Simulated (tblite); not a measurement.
# Run report: C₆H₁₀O₂, geometry relaxation (part 1 of 4)

C₆H₁₀O₂ (2-butenoic acid, 2-ethyl-, (e)-), computed with GFN2-xTB geometry optimisation, gas phase (tblite 0.8.0).

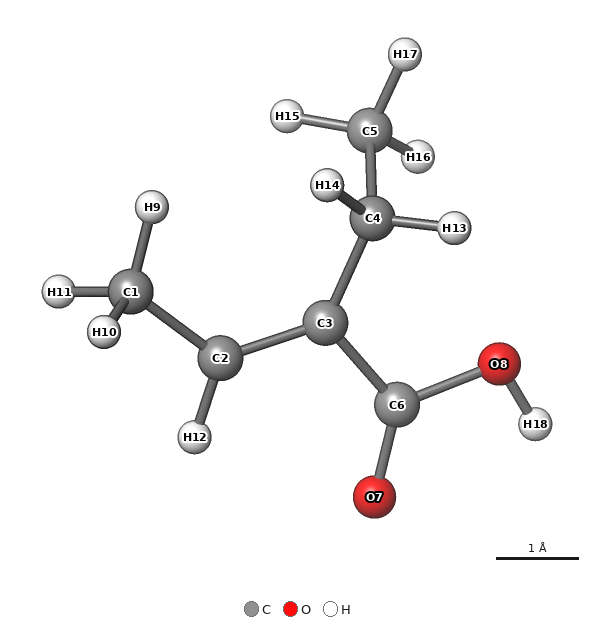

**Figure 1.** The structure as given in the input (ball-and-stick view, seen at a tilt; atoms are numbered from 1 in the order of the input).

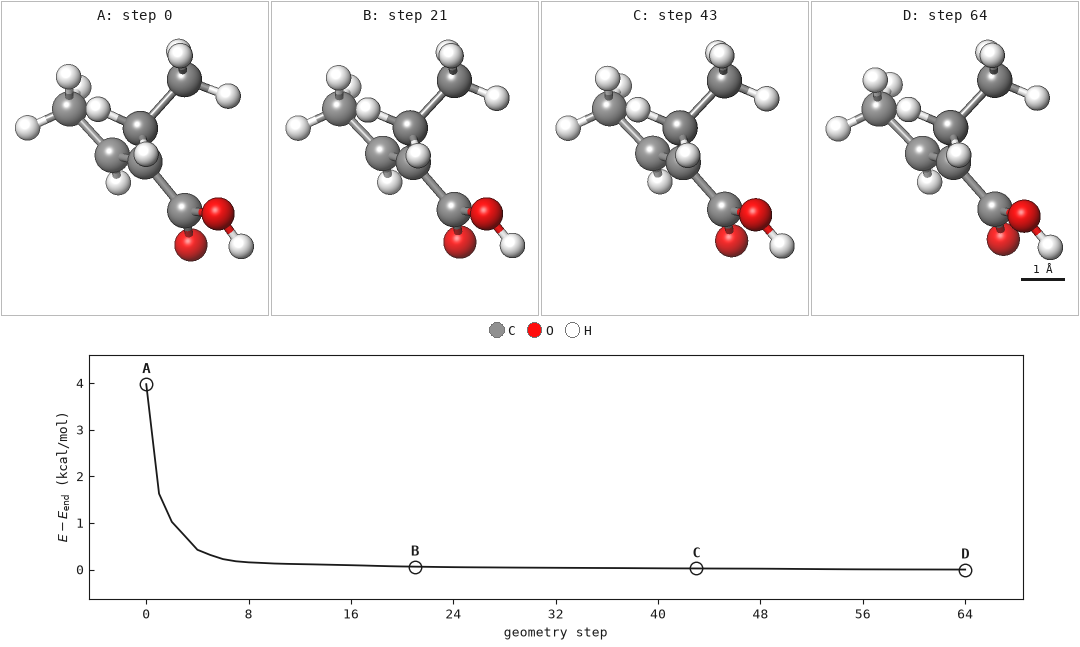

**Figure 2.** Frames of the relaxation (ball-and-stick view, seen at a tilt) above the curves, on which the letters mark them (steps are counted from 0).

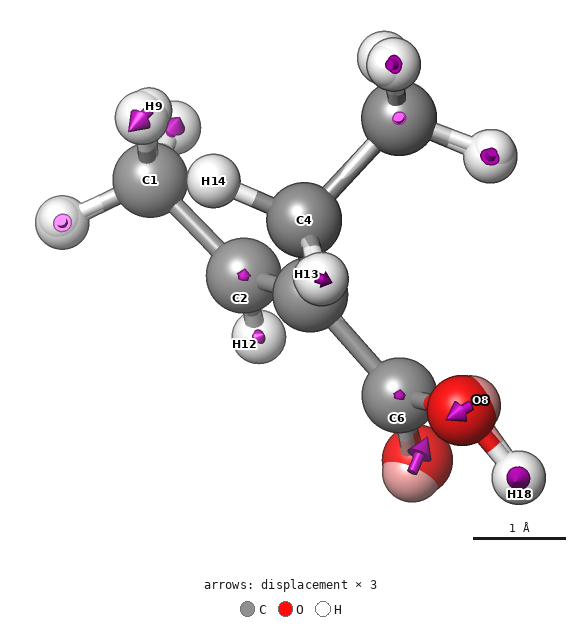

**Figure 3.** Start (faint) and end (solid) with the displacements as pink arrows, magnified 3 times (ball-and-stick view, seen at a tilt). The two geometries are laid on each other by the best rigid fit. O7 moves most after the best rigid fit: 0.15 Å. By element the largest moves are O 0.15 Å, H 0.13 Å, C 0.04 Å. Among the contacts that change: C2–C3 1.370 → 1.337 Å, C4–H13 1.064 → 1.090 Å, C4–C5 1.554 → 1.529 Å, C6–O8 1.368 → 1.345 Å. Among the angles that change: C6–O8–H18 102.5° → 109.3°, C3–C2–H12 120.4° → 117.0°, C3–C6–O7 128.5° → 125.1°. Over 64 geometry steps the energy falls by 3.98 kcal/mol. Largest force component: 2.4 eV/Å at the start, 0.009 eV/Å at the end. (Atoms are counted from 1 in the order of the input.)

The input and output of the run follow.

**Input file**
```
{"job": {"kind": "relax", "xc": "GFN2-xTB", "basis": "xTB"}, "charge": 0, "multiplicity": 1}
C     -1.893400    -1.446100    -0.272400
C     -1.486900    -0.000600    -0.265100
C     -0.195300     0.456000    -0.270600
C      1.023900    -0.370000    -0.420100
C      1.646200    -0.699400     0.965600
C     -0.077200     1.940600    -0.225700
O     -0.965600     2.769600    -0.209600
O      1.228800     2.343800    -0.173100
H     -1.072500    -2.154200    -0.185900
H     -2.460600    -1.650700    -1.189600
H     -2.593200    -1.634800     0.565300
H     -2.312400     0.692000    -0.175000
H      1.754400     0.110600    -1.025600
H      0.808400    -1.328100    -0.921700
H      0.942900    -1.226600     1.595600
H      1.941700     0.219500     1.500200
H      2.543600    -1.309100     0.826900
H      1.149700     3.300000    -0.142300
```

The first line tells a small driver script what to run in tblite; the rest is the geometry in Å.

Run as:
```bash
OMP_NUM_THREADS=1 python <driver script> task.json out
```

**Log**
```
step      E/eV     max force
  0    -709.23107    2.540
  1    -709.33292    1.453
  2    -709.35916    0.448
  3    -709.37208    0.318
  4    -709.38514    0.293
  5    -709.38994    0.278
  6    -709.39382    0.211
  7    -709.39583    0.099
  8    -709.39683    0.057
  9    -709.39735    0.063
 10    -709.39792    0.058
 11    -709.39824    0.049
 12    -709.39849    0.035
 13    -709.39871    0.035
 14    -709.39897    0.039
 15    -709.39923    0.038
 16    -709.39949    0.044
 17    -709.39978    0.044
 18    -709.40012    0.042
 19    -709.40043    0.041
 20    -709.40066    0.031
 21    -709.40083    0.034
 22    -709.40100    0.032
 23    -709.40117    0.035
 24    -709.40131    0.028
 25    -709.40141    0.021
 26    -709.40149    0.018
 27    -709.40156    0.023
 28    -709.40164    0.024
 29    -709.40171    0.027
 30    -709.40177    0.021
 31    -709.40183    0.020
 32    -709.40189    0.021
 33    -709.40195    0.022
 34    -709.40200    0.026
 35    -709.40206    0.021
 36    -709.40211    0.019
 37    -709.40216    0.025
 38    -709.40223    0.026
 39    -709.40230    0.022
 40    -709.40237    0.018
 41    -709.40243    0.018
 42    -709.40247    0.018
 43    -709.40251    0.020
 44    -709.40256    0.016
 45    -709.40260    0.016
 46    -709.40264    0.017
 47    -709.40267    0.015
 48    -709.40272    0.018
 49    -709.40279    0.023
 50    -709.40288    0.025
 51    -709.40298    0.024
 52    -709.40307    0.025
 53    -709.40316    0.021
 54    -709.40323    0.021
 55    -709.40330    0.019
 56    -709.40335    0.018
 57    -709.40338    0.016
 58    -709.40341    0.011
 59    -709.40344    0.013
 60    -709.40346    0.012
 61    -709.40348    0.011
 62    -709.40350    0.011
 63    -709.40352    0.010
 64    -709.40354    0.009
```

**Trajectory as extended XYZ (Å, eV, eV/Å), 45 of the 65 frames kept, from step=0 to step=64**
```
18
Properties=species:S:1:pos:R:3:forces:R:3 step=0 energy=-709.23107
C    -1.8934   -1.4461   -0.2724   -0.5260   0.2050   0.1900
C    -1.4869   -0.0006   -0.2651    1.4760  -0.5240   0.3040
C    -0.1953    0.4560   -0.2706   -2.4430   0.5550  -0.4180
C     1.0239   -0.3700   -0.4201    0.0720  -1.2090   0.9340
C     1.6462   -0.6994    0.9656    0.3200   0.5370  -0.2490
C    -0.0772    1.9406   -0.2257    0.5900  -0.1290   0.1800
O    -0.9656    2.7696   -0.2096    0.3970  -0.7820  -0.0440
O     1.2288    2.3438   -0.1731   -0.9590  -0.2190  -0.0900
H    -1.0725   -2.1542   -0.1859    0.0060   0.2160  -0.0860
H    -2.4606   -1.6507   -1.1896    0.1710   0.0010   0.1480
H    -2.5932   -1.6348    0.5653    0.3410   0.1450  -0.3530
H    -2.3124    0.6920   -0.1750    0.2100   0.1310  -0.0630
H     1.7544    0.1106   -1.0256    0.5640   0.6670  -0.3630
H     0.8084   -1.3281   -0.9217   -0.1880   0.2810   0.1890
H     0.9429   -1.2266    1.5956   -0.1340  -0.1450  -0.0040
H     1.9417    0.2195    1.5002   -0.1500  -0.3300  -0.3670
H     2.5436   -1.3091    0.8269   -0.2110   0.0810   0.0550
H     1.1497    3.3000   -0.1423    0.4630   0.5180   0.0360
18
Properties=species:S:1:pos:R:3:forces:R:3 step=1 energy=-709.33292
C    -1.9010   -1.4432   -0.2697    0.0790   0.0180   0.0140
C    -1.4658   -0.0080   -0.2608   -1.3120  -0.5400   0.3120
C    -0.2302    0.4639   -0.2766    0.9570   0.1820  -0.3460
C     1.0249   -0.3873   -0.4068   -0.0780   0.2560   0.2030
C     1.6507   -0.6917    0.9620   -0.0880  -0.0580   0.0450
C    -0.0688    1.9388   -0.2232    0.0780  -0.2150   0.0800
O    -0.9599    2.7584   -0.2102   -0.0030  -0.3320  -0.0160
O     1.2151    2.3407   -0.1744   -0.2940   0.1170  -0.0370
H    -1.0725   -2.1511   -0.1872   -0.1220   0.2290  -0.0770
H    -2.4581   -1.6506   -1.1875    0.0990   0.0380   0.0610
H    -2.5884   -1.6327    0.5602    0.1080   0.1270  -0.0840
H    -2.3094    0.6939   -0.1759    0.5180  -0.1860  -0.0930
H     1.7625    0.1202   -1.0308   -0.0610   0.2190   0.1090
H     0.8057   -1.3241   -0.9190   -0.2060  -0.0250   0.0990
H     0.9410   -1.2286    1.5955    0.0810   0.0120  -0.1190
H     1.9396    0.2148    1.4949   -0.0490  -0.0120  -0.2150
H     2.5406   -1.3079    0.8276   -0.0970   0.0480   0.0440
H     1.1563    3.3074   -0.1418    0.3890   0.1220   0.0200
18
Properties=species:S:1:pos:R:3:forces:R:3 step=3 energy=-709.37208
C    -1.9014   -1.4441   -0.2690   -0.0430  -0.0130  -0.0030
C    -1.4798   -0.0182   -0.2513    0.3030  -0.0130   0.0960
C    -0.2258    0.4631   -0.2872   -0.1190  -0.2320  -0.0880
C     1.0243   -0.3829   -0.4012   -0.0300   0.0290  -0.1060
C     1.6488   -0.6925    0.9630   -0.0450   0.0060  -0.0190
C    -0.0663    1.9313   -0.2209   -0.1200  -0.0580  -0.0280
O    -0.9613    2.7466   -0.2106   -0.1530  -0.2400   0.0150
O     1.2075    2.3447   -0.1755    0.0980   0.0260  -0.0060
H    -1.0753   -2.1437   -0.1898    0.0540   0.0680  -0.0440
H    -2.4549   -1.6497   -1.1856    0.0200   0.0070  -0.0280
H    -2.5851   -1.6290    0.5576   -0.0290   0.0230   0.0470
H    -2.2961    0.6907   -0.1785    0.0900   0.0630  -0.0240
H     1.7614    0.1282   -1.0273   -0.0830   0.1360   0.1460
H     0.7987   -1.3233   -0.9147   -0.1160   0.0860   0.1300
H     0.9428   -1.2289    1.5922   -0.0240  -0.0460  -0.0130
H     1.9378    0.2144    1.4876   -0.0210   0.0670  -0.1060
H     2.5373   -1.3064    0.8291   -0.0290   0.0010   0.0160
H     1.1698    3.3123   -0.1411    0.2490   0.0880   0.0150
18
Properties=species:S:1:pos:R:3:forces:R:3 step=4 energy=-709.38514
C    -1.9028   -1.4451   -0.2687   -0.0430   0.0190   0.0260
C    -1.4779   -0.0239   -0.2430    0.2470   0.0290  -0.0480
C    -0.2271    0.4550   -0.2958    0.0130   0.0300   0.0830
C     1.0231   -0.3791   -0.4015   -0.0140  -0.1580  -0.0630
C     1.6463   -0.6930    0.9630   -0.0140   0.0740  -0.0880
C    -0.0688    1.9252   -0.2205    0.0760  -0.0500  -0.0830
O    -0.9670    2.7326   -0.2104   -0.2800  -0.0780   0.0330
O     1.2066    2.3480   -0.1763    0.0420  -0.0450   0.0000
H    -1.0752   -2.1373   -0.1927    0.1250  -0.0520  -0.0170
H    -2.4526   -1.6490   -1.1855   -0.0290   0.0040  -0.0760
H    -2.5842   -1.6263    0.5576   -0.0790  -0.0330   0.0890
H    -2.2859    0.6909   -0.1808   -0.0160   0.1070   0.0170
H     1.7580    0.1369   -1.0206   -0.0210   0.1230   0.0690
H     0.7911   -1.3202   -0.9083   -0.0420   0.0480   0.0530
H     0.9431   -1.2305    1.5899   -0.0840  -0.0590   0.0420
H     1.9362    0.2164    1.4802   -0.0190   0.0830  -0.0410
H     2.5345   -1.3056    0.8304    0.0000  -0.0170  -0.0070
H     1.1851    3.3177   -0.1402    0.1400  -0.0270   0.0100
18
Properties=species:S:1:pos:R:3:forces:R:3 step=6 energy=-709.39382
C    -1.9048   -1.4461   -0.2672    0.0250   0.0130   0.0210
C    -1.4709   -0.0269   -0.2383   -0.0630   0.0310  -0.0970
C    -0.2238    0.4505   -0.2991    0.1060   0.1350   0.1230
C     1.0223   -0.3807   -0.4037    0.0300  -0.0390   0.0320
C     1.6429   -0.6913    0.9602    0.0090   0.0030   0.0270
C    -0.0704    1.9214   -0.2239    0.0980  -0.0050  -0.0360
O    -0.9812    2.7140   -0.2087   -0.1540   0.0130   0.0200
O     1.2065    2.3493   -0.1772   -0.0570  -0.0690  -0.0200
H    -1.0703   -2.1341   -0.1959    0.0290  -0.0560   0.0060
H    -2.4518   -1.6479   -1.1885   -0.0090   0.0240   0.0000
H    -2.5869   -1.6255    0.5615   -0.0210  -0.0440   0.0180
H    -2.2762    0.6949   -0.1819    0.0120   0.0480   0.0330
H     1.7541    0.1497   -1.0118    0.0230   0.0400  -0.0120
H     0.7825   -1.3175   -0.9018    0.0110  -0.0820  -0.0840
H     0.9402   -1.2336    1.5891   -0.0280   0.0250  -0.0030
H     1.9337    0.2221    1.4718   -0.0410   0.0330  -0.0230
H     2.5319   -1.3053    0.8311   -0.0110   0.0060  -0.0110
H     1.2046    3.3196   -0.1390    0.0410  -0.0760   0.0080
18
Properties=species:S:1:pos:R:3:forces:R:3 step=7 energy=-709.39583
C    -1.9046   -1.4462   -0.2666    0.0360   0.0100   0.0070
C    -1.4695   -0.0258   -0.2401   -0.0720   0.0170  -0.0570
C    -0.2217    0.4522   -0.2965    0.0430   0.0410   0.0700
C     1.0229   -0.3820   -0.4039    0.0180   0.0090   0.0290
C     1.6425   -0.6910    0.9601    0.0100  -0.0170   0.0420
C    -0.0698    1.9220   -0.2254   -0.0280   0.0290   0.0080
O    -0.9860    2.7107   -0.2080   -0.0200  -0.0220   0.0070
O     1.2060    2.3480   -0.1776   -0.0420  -0.0300  -0.0280
H    -1.0686   -2.1351   -0.1962   -0.0210  -0.0200   0.0070
H    -2.4521   -1.6473   -1.1893    0.0120   0.0260   0.0380
H    -2.5882   -1.6265    0.5628    0.0190  -0.0270  -0.0220
H    -2.2750    0.6969   -0.1812    0.0310   0.0270   0.0230
H     1.7538    0.1523   -1.0106    0.0200   0.0080  -0.0130
H     0.7816   -1.3188   -0.9025    0.0220  -0.0560  -0.0780
H     0.9390   -1.2336    1.5891   -0.0080   0.0420  -0.0140
H     1.9325    0.2239    1.4703   -0.0430   0.0150  -0.0230
H     2.5314   -1.3053    0.8309   -0.0100   0.0110  -0.0010
H     1.2082    3.3180   -0.1387    0.0350  -0.0620   0.0070
18
Properties=species:S:1:pos:R:3:forces:R:3 step=9 energy=-709.39735
C    -1.9031   -1.4456   -0.2659    0.0130   0.0120  -0.0060
C    -1.4695   -0.0241   -0.2434    0.0050  -0.0040   0.0150
C    -0.2199    0.4537   -0.2919   -0.0350  -0.0520  -0.0060
C     1.0239   -0.3830   -0.4035   -0.0030   0.0060  -0.0110
C     1.6425   -0.6912    0.9612   -0.0050  -0.0020  -0.0070
C    -0.0712    1.9231   -0.2258   -0.0440  -0.0270   0.0360
O    -0.9905    2.7079   -0.2071    0.0070   0.0170   0.0020
O     1.2043    2.3456   -0.1794   -0.0130  -0.0140  -0.0270
H    -1.0682   -2.1366   -0.1961   -0.0240   0.0050   0.0040
H    -2.4517   -1.6457   -1.1881    0.0120   0.0150   0.0290
H    -2.5880   -1.6283    0.5627    0.0360  -0.0050  -0.0270
H    -2.2732    0.6998   -0.1798    0.0180   0.0180   0.0060
H     1.7543    0.1543   -1.0101    0.0010  -0.0200   0.0060
H     0.7822   -1.3210   -0.9061    0.0360   0.0290  -0.0270
H     0.9375   -1.2320    1.5888   -0.0120   0.0260   0.0030
H     1.9298    0.2260    1.4683   -0.0280   0.0100  -0.0110
H     2.5309   -1.3049    0.8309    0.0070   0.0020   0.0170
H     1.2124    3.3145   -0.1381    0.0300  -0.0150   0.0040
18
Properties=species:S:1:pos:R:3:forces:R:3 step=10 energy=-709.39792
C    -1.9021   -1.4448   -0.2657   -0.0040   0.0030  -0.0070
C    -1.4698   -0.0238   -0.2443    0.0250  -0.0080   0.0410
C    -0.2199    0.4528   -0.2901   -0.0310  -0.0400  -0.0280
C     1.0242   -0.3834   -0.4035   -0.0080  -0.0030  -0.0230
C     1.6423   -0.6913    0.9615   -0.0120   0.0100  -0.0270
C    -0.0730    1.9225   -0.2249   -0.0230  -0.0250   0.0240
O    -0.9926    2.7068   -0.2066    0.0120   0.0190   0.0090
O     1.2029    2.3440   -0.1811   -0.0020  -0.0170  -0.0170
H    -1.0689   -2.1370   -0.1959    0.0000   0.0040   0.0010
H    -2.4510   -1.6444   -1.1866   -0.0030   0.0050  -0.0050
H    -2.5867   -1.6293    0.5617    0.0190   0.0010  -0.0020
H    -2.2714    0.7017   -0.1790    0.0020   0.0140   0.0020
H     1.7546    0.1549   -1.0095   -0.0040  -0.0190   0.0090
H     0.7835   -1.3211   -0.9085    0.0360   0.0450  -0.0100
H     0.9364   -1.2304    1.5887   -0.0150   0.0120   0.0120
H     1.9275    0.2274    1.4668   -0.0170   0.0090  -0.0030
H     2.5308   -1.3047    0.8315    0.0100   0.0010   0.0230
H     1.2158    3.3126   -0.1377    0.0150  -0.0090   0.0000
```

Timing: the GFN2-xTB geometry optimisation behind this (18 atoms in its input) took 0.62 s on one thread of Arm Neoverse V2. The host was shared, so the time is rough.
